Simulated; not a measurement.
**Run report: HfBe₂, single-point calculation**

HfBe₂ (3 atoms in the cell), computed with DFT, PBEsol, all-electron LAPW, scalar-relativistic, no spin polarisation.

It belongs to a series of runs on one base structure; here: reactant 1, LAPW. Figures and captions count atoms from 1; the log counts them from 0 in places.

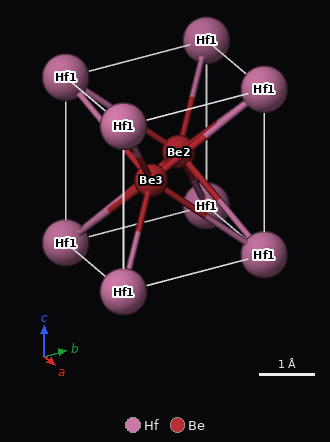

**Figure 1.** The input geometry (ball-and-stick view of the cell of the calculation, seen slightly off an axis; atoms are numbered from 1 in the order of the input). Near neighbours in the crystal (not all of them lie inside the picture): Hf has 12 Be at 2.68 Å; Be has 3 Be at 2.17 Å and 6 Hf at 2.68 Å.

## Input
```yaml
crystal:
  lattice:
    - [3.7596348116, 0.0, 0.0]
    - [-1.8798174058, 3.2559392558, 0.0]
    - [0.0, 0.0, 3.1444141303]
  atoms:
    - { symbol: Hf, position: [0.0, 0.0, 0.0] }
    - { symbol: Be, position: [0.3333333333, 0.6666666667, 0.5] }
    - { symbol: Be, position: [0.6666666667, 0.3333333333, 0.5] }
kpoints:
  mp_grid: { grid: [12, 12, 12] }
scf:
  occupations: { method: fermi_dirac, width: 0.05 }
hamiltonian:
  xc: pbesol
  pseudopotentials: { kind: all_electron, lapw: { basis_error: 0.0005 } }
output:
  forces: true
  stress: true
  eigenvalues: true
```

Launched with:
```bash
dft run input.yaml --threads 2 --pin off --max-ram 5120MiB --backend cpu --events-out ev --progress --plain --runs-dir out
```

## What the program printed
```
LAPW: plane waves up to 7.760 Å⁻¹, error target 5.0e-4 eV per atom; small_component_spin mean_spin; Be in spheres of 1.085 Å, 4 of its electrons in bands, Dirac shells []; Hf in spheres of 1.572 Å, 36 of its electrons in bands, Dirac shells [] (how accurate: hamiltonian.pseudopotentials.lapw.basis_error, Limitations)
Engine: dft, aarch64-unknown-linux-gnu
Pseudopotentials: kind: all_electron
Pseudopotential: Hf, LAPW, valence charge 36, lapw/all_electron/scalar/gaussian/Hf, Koelling and Harmon's equation, gaussian nucleus
Pseudopotential: Be, LAPW, valence charge 4, lapw/all_electron/scalar/gaussian/Be, Koelling and Harmon's equation, gaussian nucleus
Functional definition: PBEsol
  exchange = pbesol_x
  correlation = pbesol_c
Crystal: 3 atoms, lattice volume = 38.491 Å³
Basis set: ecut = 229.40549983595255 eV, 283 PW (Γ), exchange–correlation at level 2
Bands: 27, of which v1, the nominal top of the filled ones, is band 22 counted from 1 (21 counted from 0)
Symmetry: 24 space group operations
Space group: P6/mmm (ITA 191), of the structure as read, at distance tolerance 3.4e-5 Å
k-points: 133 of 1728
Non-local potential: Hf, projectors of the file, none
Non-local potential: Be, projectors of the file, none
Initial density: superposition of atomic densities (chi_scale 0.1, normalization cell, long waves kept (reshape's long-wave potential 0.00 eV rms))
Initial wavefunctions: plane waves of lowest kinetic energy (no species holds an atomic orbital)
Functional: x = pbesol(κ = 0.804, μ = 0.12345679012345678), c = pbesol(β = 0.046)
iter 1 solved again at ethr=3.89e-3 eV; its pass at ethr=1.00e-1 eV (dr2=1.71e0 eV) is discarded
SCF iter   1: F=—  HF=-410927.372868 eV  |F-HF|=—  |Δ(HF+E_count)|=         —  Δρ=4.81e-2  dr2=1.71e0  ethr=3.89e-3  ⟨swp⟩=2.0  Hψ=22981  notcnv=0
preconditioner: auto → Kerker (q_TF=auto, 2.790 Å⁻¹)  [metal: Δε(μ)=0.022 eV  Ē_g=15.889 eV  σ=0.050 eV  W_gap=0.11  n_scr=20 (ndim 8)  ℏωp=31.7 eV  f_vac=0.000  D(μ)=1.81/eV (n_scr^D=20)]
SCF iter   2: F=—  HF=-410926.614276 eV  |F-HF|=—  |Δ(HF+E_count)|=   7.59e-1  Δρ=2.29e-2  dr2=4.12e-1  ethr=3.89e-3  ⟨swp⟩=2.3  Hψ=10424  notcnv=0  defer=1
SCF iter   3: F=—  HF=-410926.519532 eV  |F-HF|=—  |Δ(HF+E_count)|=   9.47e-2  Δρ=1.54e-2  dr2=1.94e-1  ethr=9.37e-4  ⟨swp⟩=2.0  Hψ=11021  notcnv=0
SCF iter   4: F=—  HF=-410926.449203 eV  |F-HF|=—  |Δ(HF+E_count)|=         —  Δρ=8.71e-3  dr2=6.36e-2  ethr=4.40e-4  ⟨swp⟩=2.0  Hψ=10403  notcnv=0
the basis was enlarged: its passes take 191.5 KiB over the memory plan, 2 of 2 planned eigensolver slots
iter 5 solved again at ethr=8.89e-6 eV; its pass at ethr=1.45e-4 eV (dr2=3.91e-3 eV) is discarded
SCF iter   5: F=—  HF=-410926.435054 eV  |F-HF|=—  |Δ(HF+E_count)|=   1.41e-2  Δρ=2.26e-3  dr2=3.90e-3  ethr=8.89e-6  ⟨swp⟩=2.0  Hψ=18270  notcnv=0
SCF iter   6: F=—  HF=-410926.434786 eV  |F-HF|=—  |Δ(HF+E_count)|=   2.68e-4  Δρ=7.52e-4  dr2=3.32e-4  ethr=8.86e-6  ⟨swp⟩=2.0  Hψ=10421  notcnv=0
SCF iter   7: F=—  HF=-410926.434767 eV  |F-HF|=—  |Δ(HF+E_count)|=   1.94e-5  Δρ=1.80e-4  dr2=2.47e-5  ethr=7.54e-7  ⟨swp⟩=2.0  Hψ=10410  notcnv=0
SCF iter   8: F=—  HF=-410926.434762 eV  |F-HF|=—  |Δ(HF+E_count)|=   4.46e-6  Δρ=4.42e-5  dr2=1.02e-6  ethr=5.61e-8  ⟨swp⟩=2.0  Hψ=10410  notcnv=0
SCF iter   9: F=-410926.434762 eV  HF=-410926.434762 eV  |F-HF|=2.91e-9  |Δ(HF+E_count)|=   2.73e-7  Δρ=7.82e-6  dr2=1.93e-8  ethr=2.31e-9  ⟨swp⟩=2.6  Hψ=10603  notcnv=0
SCF 1 converged in 9 iterations: F = -410926.434762 eV  dr2 = 1.93e-8
SCF converged after 9 iterations
Free energy (F): -410926.434762 eV
Harris-Foulkes:  -410926.434762 eV  (|F-HF|=2.91e-9)
Internal energy: -410926.421192 eV  (E = F + TS)
E sigma→0 (E₀):  -410926.427977 eV
Entropy (-TS):   -0.013569 eV (-4.523 meV/atom)
Fermi energy:    14.093528 eV
--- Per-component energies (eV) ---
  E_band       = -2250.538727
  E_kinetic    = 457096.131870
  E_xc         = -8444.064809
  E_electrostatic = -859578.488253  (all electrons and nuclei)
  E_smearing   = -0.013569  (= −TS)
  E_closure    = 0.000000  (closes the sum)
  E_atoms      = -410910.082582  (free atoms, spherical and without spin; not in F)
  Σ components = -410926.434762   (vs F -410926.434762, Δ=0.00e0)
  Basis errors (estimates in eV, not in F): energy 8.3e-5 per atom: plane waves 6.7e-5 (3.4e-5 summed), levels above the bands 6.2e-55, relativity 6.1e-9, radial functions 1.6e-5, core shells 1.6e-7; eigenvalues (radial functions only) 1.3e-6; not estimated: angular momenta, meshes, grids; target (lapw.basis_error) 5.0e-4; muffin-tin radii Be 1.085 Å, Hf 1.572 Å
--- Forces (eV/Å), atoms counted from 1 ---
  atom   1  Hf     0.00000000     0.00000000     0.00000000
  atom   2  Be    -0.00000000     0.00000000     0.00000000
  atom   3  Be    -0.00000000    -0.00000000     0.00000000
  max |Σ_I F_I| component: 9.25e-18 eV/Å
--- Stress (GPa, compression-positive) ---
       -0.024181       0.000000       0.000000
        0.000000      -0.024181       0.000000
        0.000000       0.000000      -0.003617
  P = ⅓ Tr σ = -0.0173 GPa (-0.173 kbar)
--- Band table (eV; the first three rows and the last of 133) ---
  k-point 0: bands = ["-186.3218", "-186.3218", "-186.2988", "-186.2988", "-186.2858", "-83.4912", "-83.4734", "-47.0259", "-15.7008", "-15.7008", "-15.4155", "2.9667", "2.9929", "3.0041", "3.0041", "3.0085", "3.0085", "3.0466", "6.0054", "13.0165", "13.0165", "13.6217", "18.0338", "18.7557", "18.7557", "19.8686", "19.8686"]
  k-point 1: bands = ["-186.3218", "-186.3218", "-186.2988", "-186.2988", "-186.2858", "-83.4912", "-83.4734", "-47.0244", "-15.6973", "-15.6973", "-15.4490", "2.9668", "2.9929", "3.0029", "3.0029", "3.0107", "3.0107", "3.0431", "6.1309", "13.1123", "13.1123", "13.6010", "17.8331", "17.8331", "17.8963", "20.2967", "20.9451"]
  k-point 2: bands = ["-186.3218", "-186.3218", "-186.2988", "-186.2988", "-186.2858", "-83.4912", "-83.4734", "-47.0202", "-15.6878", "-15.6878", "-15.5393", "2.9669", "2.9930", "2.9996", "2.9996", "3.0171", "3.0171", "3.0337", "6.4940", "13.3941", "13.3982", "13.3982", "16.6983", "16.6983", "17.8190", "20.2368", "21.3691"]
  k-point 132: bands = ["-186.3218", "-186.3218", "-186.2988", "-186.2988", "-186.2858", "-83.4823", "-83.4823", "-46.9990", "-15.8725", "-15.7307", "-15.7307", "2.9763", "2.9854", "2.9940", "2.9940", "3.0085", "3.0392", "3.0392", "10.5203", "10.5203", "13.0956", "13.0956", "13.4855", "17.3662", "20.5475", "20.5475", "22.0638"]
```

## Summary

```csv
quantity,value
outcome,converged
space group (tolerance 0.01 Å),P6/mmm (191)
electrons in bands (core shells apart),44
free energy,−410926.4348 eV
Fermi energy,14.094 eV
pressure,−0.02 GPa
largest force (length of the vector),under 0.001 eV/Å
hardware,"2 threads of Arm Neoverse V2, 24 GiB of memory available, shared host"
wall time,16 s (CPU time 27 s)
peak memory,0.55 GiB
```

## Notes

Spin–orbit coupling is left out, which matters for Hf.
